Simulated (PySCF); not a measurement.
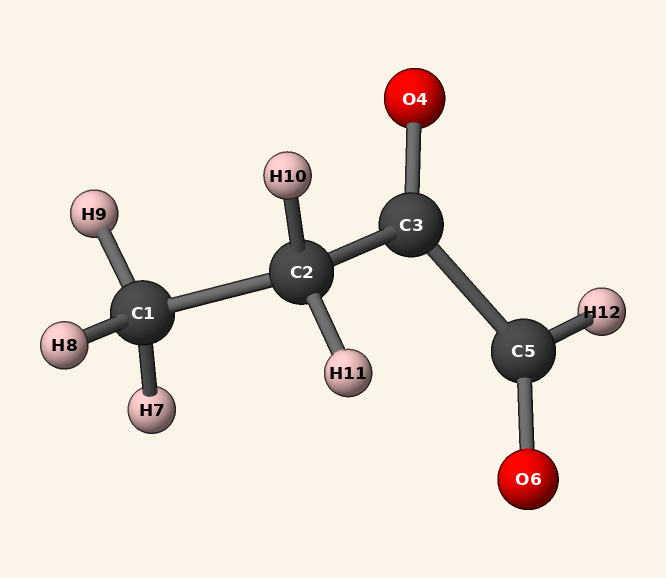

The questions are on isotropic NMR shieldings of the C atoms. Geometry: an image of a reaction path computed with GFN2-xTB, not a minimum. Properties computed with GIAO PBE0/pcSseg-1 NMR shielding, non-relativistic, gas phase (PySCF 2.14.0).

Q: Which C atom is the most shielded (lowest chemical shift)?

A: C1 (172.8 ppm).

Q: Which C atom is the least shielded (highest chemical shift)?

A: C3 (−20.5 ppm).

Q: How wide is the range of C shifts?

A: 193.3 ppm.

Give the isotropic NMR shieldings of the C atoms atom by atom.

```tsv
atom	σ (ppm)
C1	172.8
C2	157.6
C3	−20.5
C5	−9.4
```

Run time: the PBE0/pcSseg-1 NMR shielding run behind this (12 atoms in its input) needed 11 s of wall time on one thread of Intel Xeon Platinum 8375C, with a peak memory of 0.63 GiB. The host was shared, so the time is rough.
